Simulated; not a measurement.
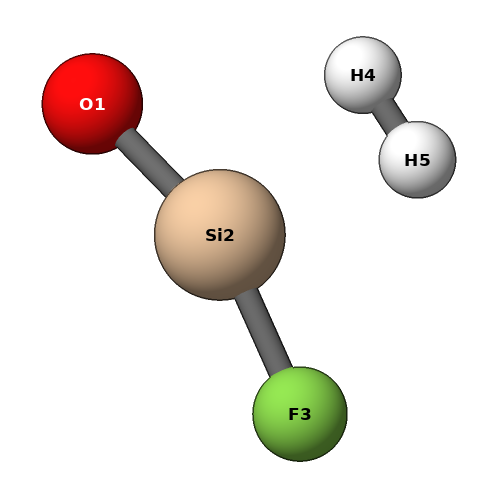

The questions are on Mulliken charges. State: charge +1, singlet. The geometry was computed by an optimisation with PBE0-D4/def2-TZVP. No frequency run is at hand to confirm it as a minimum. Properties computed with RKS PBE0-D4/def2-TZVP.

Which atom carries the highest charge (most positive or least negative)?

Answer. Si2 (0.88 e).

And the lowest?

Answer. O1 (−0.21 e).

Give the Mulliken charges atom by atom.

| atom | value (e) |
| --- | --- |
| O1 | −0.21 |
| Si2 | 0.88 |
| F3 | −0.08 |
| H4 | 0.22 |
| H5 | 0.20 |

Mulliken values depend strongly on the basis set and can even reverse the polarity of a bond.

The PBE0-D4/def2-TZVP run behind this (5 atoms in its input) needed 9.5 s on 2 threads of Arm Neoverse V2. The host was shared with other jobs. The program was a development build.
